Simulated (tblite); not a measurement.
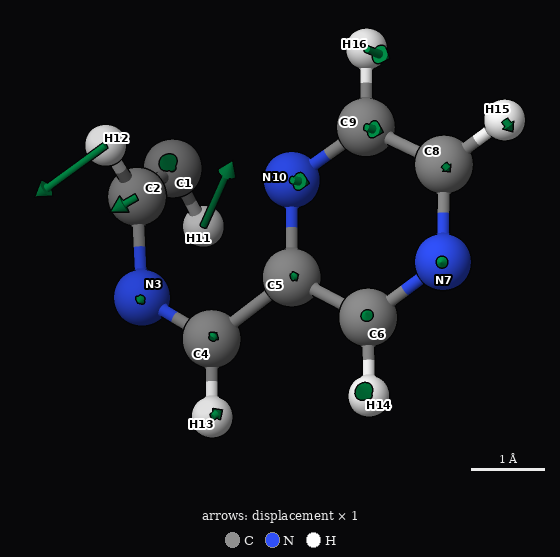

This is a relaxation of C7H6N3 (multiplicity 2). The starting structure is drawn; green arrows show the displacements, at their true length. The two geometries are superimposed by the best rigid fit.

A ball-and-stick model, seen at a tilt.

All numbers below come from tblite 0.8.0, GFN2-xTB geometry optimisation, gas phase. 

Question: Describe the change and its energy.

Answer: The energy falls by 17.6 kcal/mol in 134 geometry steps. H12 moves most after the best rigid fit: 1.34 Å. Largest moves by element: H 1.34 Å, C 0.45 Å, N 0.36 Å. Some distances before and after: C2–N3 1.419 → 1.380 Å, C6–N7 1.354 → 1.317 Å, C5–N10 1.366 → 1.333 Å, C1–C2 1.338 → 1.309 Å. Bond angles that change, for instance: C2–C1–H11 115.5° → 135.2°, N3–C4–C5 117.2° → 129.2°, N3–C2–H12 122.4° → 112.2°. Groups turn about C2–N3 by about 55°. Cost: 0.74 s on 1 thread of Arm Neoverse V2 (shared host).
